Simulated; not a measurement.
## What a change does: single-point calculation on SiHSOF

System: SiHSOF, SMILES F[SiH]1OS1.
Method of run 1: RKS BHLYP-D4/def2-TZVP.

Text and figures count atoms from 1; the logs count them from 0 in places.

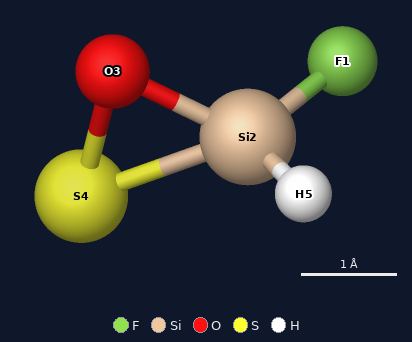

The input geometry (ball-and-stick view, seen at a tilt; atoms are numbered from 1 in the order of the input). Bond lengths as drawn: F–Si 1.49 Å, H–Si 1.19 Å, O–S 1.80 Å, O–Si 1.62 Å and S–Si 2.04 Å.

**Input file, run 1**
```yaml
crystal:
  periodic: [false, false, false]
  atoms:
    - { symbol: F, position_ang: [-1.419398, 0.374294, 0.903192] }
    - { symbol: Si, position_ang: [-0.229755, 0.2392, 0.014609] }
    - { symbol: O, position_ang: [1.096119, -0.457278, 0.623885] }
    - { symbol: S, position_ang: [0.438252, -1.588932, -0.607258] }
    - { symbol: H, position_ang: [-0.134863, 1.239192, -0.623445] }
basis:
  gaussian: { orbitals: def2-TZVP }
hamiltonian:
  xc: { name: BHLYP }
  dispersion: d4
output:
  forces: true
```

Command:
```bash
dft run input.yaml --threads 1 --pin off --max-ram 2560MiB --backend cpu --events-out ev --progress --plain --runs-dir out
```

Hardware: 1 thread of Arm Neoverse V2, 24 GiB of memory available, shared host.

**Output (run 1)**
```
Engine: dft, aarch64-unknown-linux-gnu
Functional definition: BHLYP
  parameter a = 0.5
  exchange = (1 - a)*b88_x + a*exact_x
  correlation = lyp_c
968 factors; their error is unknown
mean field evaluation 1: about -23490.1150 eV, gradient 5.0e1 eV
mean field evaluation 2: about -23485.0739 eV, gradient 7.2e1 eV
mean field evaluation 4: about -23494.0188 eV, gradient 3.4e0 eV
mean field evaluation 8: about -23494.0337 eV, gradient 3.1e-2 eV
mean field evaluation 16: about -23494.1891 eV, gradient 1.1e-4 eV
mean field -23494.18908205 eV, -863.3955238320 hartree, gradient 4.4e-5 eV, S^2 0.000000; 0 other end points of the search recorded, 0 dependent functions left out
the calculation of the forces begins
reference -23494.18922244 eV, -863.3955289911 hartree; 24, 24 occupied and 118, 118 virtual orbitals, 968 factors
Total energy: -23494.34823340 eV, -863.4013725362 hartree
Atom 0 at    -1.419398     0.374294     0.903192 Å, force    -2.923427     0.253871     2.196334 eV/Å
Atom 1 at    -0.229755     0.239200     0.014609 Å, force     1.861632    -8.425176     3.294218 eV/Å
Atom 2 at     1.096119    -0.457278     0.623885 Å, force     0.074350    -0.106329    -0.036814 eV/Å
Atom 3 at     0.438252    -1.588932    -0.607258 Å, force     0.083183    -0.064592    -0.003366 eV/Å
Atom 4 at    -0.134863     1.239192    -0.623445 Å, force     0.904262     8.342225    -5.450371 eV/Å
Dipole moment:    -0.273966     0.348861    -0.255708 e Å
```

The input of run 2 differs as follows (lines with − go, lines with + come):
```diff
-    - { symbol: Si, position_ang: [-0.229755, 0.2392, 0.014609] }
-    - { symbol: O, position_ang: [1.096119, -0.457278, 0.623885] }
-    - { symbol: S, position_ang: [0.438252, -1.588932, -0.607258] }
-    - { symbol: H, position_ang: [-0.134863, 1.239192, -0.623445] }
+    - { symbol: Si, position_ang: [0.047111, 0.20776, -0.192191] }
+    - { symbol: O, position_ang: [1.372984, -0.488718, 0.417085] }
+    - { symbol: S, position_ang: [0.715117, -1.620372, -0.814058] }
+    - { symbol: H, position_ang: [0.165606, 1.456489, -0.988954] }
```

Predict how the results change.

With the same method and basis, run 2 lies 5.8 kcal/mol lower. The largest force goes from 10.006 to 5.235 eV/Å.

**Output (run 2)**
```
Engine: dft, aarch64-unknown-linux-gnu
Functional definition: BHLYP
  parameter a = 0.5
  exchange = (1 - a)*b88_x + a*exact_x
  correlation = lyp_c
968 factors; their error is unknown
mean field evaluation 1: about -23489.6777 eV, gradient 5.3e1 eV
mean field evaluation 2: about -23482.9491 eV, gradient 8.2e1 eV
mean field evaluation 4: about -23494.2537 eV, gradient 4.4e0 eV
mean field evaluation 8: about -23494.2843 eV, gradient 4.9e-2 eV
mean field evaluation 16: about -23494.4420 eV, gradient 1.8e-4 eV
mean field -23494.44201968 eV, -863.4048191185 hartree, gradient 8.8e-5 eV, S^2 0.000000; 0 other end points of the search recorded, 0 dependent functions left out
the calculation of the forces begins
reference -23494.44216334 eV, -863.4048243980 hartree; 24, 24 occupied and 118, 118 virtual orbitals, 968 factors
Total energy: -23494.59853239 eV, -863.4105708545 hartree
Atom 0 at    -1.419398     0.374294     0.903192 Å, force     4.181059    -0.443505    -3.118824 eV/Å
Atom 1 at     0.047111     0.207760    -0.192191 Å, force    -3.655115     0.742774     2.455264 eV/Å
Atom 2 at     1.372984    -0.488718     0.417085 Å, force    -0.127471     0.110162     0.080647 eV/Å
Atom 3 at     0.715117    -1.620372    -0.814058 Å, force    -0.168115     0.103371     0.073690 eV/Å
Atom 4 at     0.165606     1.456489    -0.988954 Å, force    -0.230358    -0.512802     0.509224 eV/Å
Dipole moment:     0.038531     0.221199    -0.463934 e Å
```

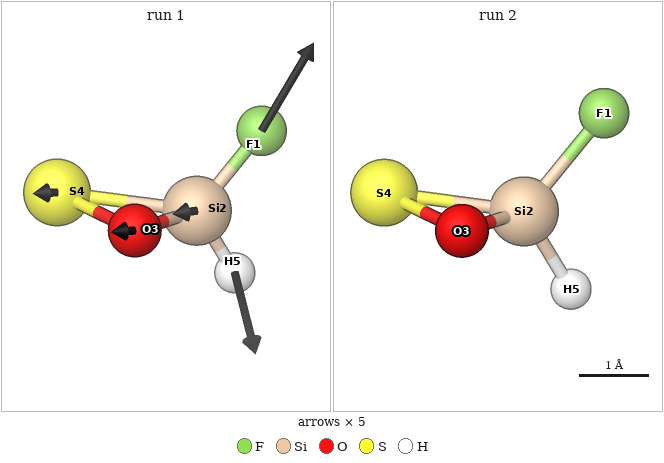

The two input geometries at one scale (ball-and-stick view, seen at a tilt). The black arrows on the first give the shifts of the atoms after the best rigid fit, magnified 5 times. The atom that moves furthest after the best rigid fit is F1 (0.30 Å). By element the largest moves are F 0.30 Å, H 0.27 Å, S 0.08 Å, Si 0.08 Å, O 0.07 Å. Among the contacts that change: F1–Si2 1.491 → 1.838 Å, Si2–H5 1.190 → 1.486 Å.

**The two runs side by side**

```tsv
quantity	run 1	run 2
outcome	converged	converged
total energy (hartree)	−863.401373	−863.410571
largest force (eV/Å)	10.006	5.235
basis functions	142	142
wall time (shared host)	4 s	3.9 s
```
